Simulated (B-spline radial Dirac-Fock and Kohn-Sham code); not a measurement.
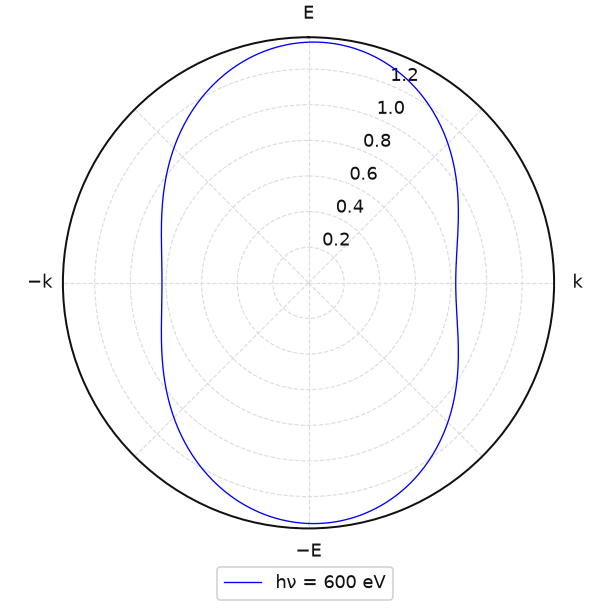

Angular distribution of photoelectrons from O6 (5f5/2) in the plane of the polarisation E (up) and the photon direction k (right), relative to an isotropic one. System: atomic Rf. Computed with a B-spline radial code: a Dirac–Hartree–Slater potential; 1 + βP₂(cos θ) + (δ + γ cos²θ) sin θ cos φ with E1 and E1–E2 terms. Open shells are averaged over j.

### Is the pattern at 600 eV symmetric between forward and backward?

Nearly; the non-dipole terms change it by under 5 % at 45° from E.
